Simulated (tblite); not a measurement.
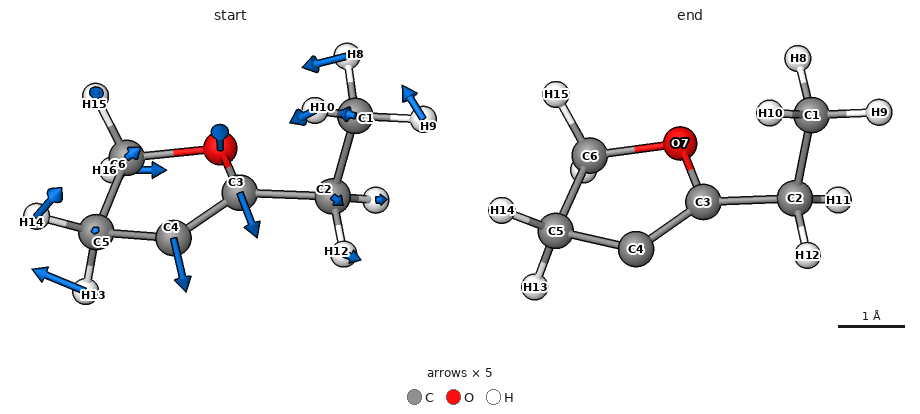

The structure of C₆H₉O (multiplicity 2) before (left) and after (right) a relaxation, at one scale. The blue arrows give the displacements, 5 times their true length.

The picture is a ball-and-stick view, seen at a tilt.

The calculation used GFN2-xTB geometry optimisation, gas phase (tblite). 

What changed between the two?

Answer. Over 42 geometry steps the energy falls by 4.16 kcal/mol. The atom that moves furthest after the best rigid fit is H13 (0.18 Å). By element the largest moves are H 0.18 Å, C 0.18 Å, O 0.15 Å. Among the contacts that change: C4–C5 1.441 → 1.483 Å, C3–C4 1.290 → 1.316 Å, C6–O7 1.456 → 1.432 Å, C5–C6 1.532 → 1.553 Å. Bond angles that change, for instance: C3–C4–C5 116.9° → 113.8°, C4–C5–H14 115.6° → 112.6°, C2–C3–C4 129.7° → 132.3°.

Run time: the GFN2-xTB geometry optimisation behind this (16 atoms in its input) needed 0.17 s of wall time on one thread of Arm Neoverse V2, with a peak memory of 0.18 GiB. The host was shared with other jobs.
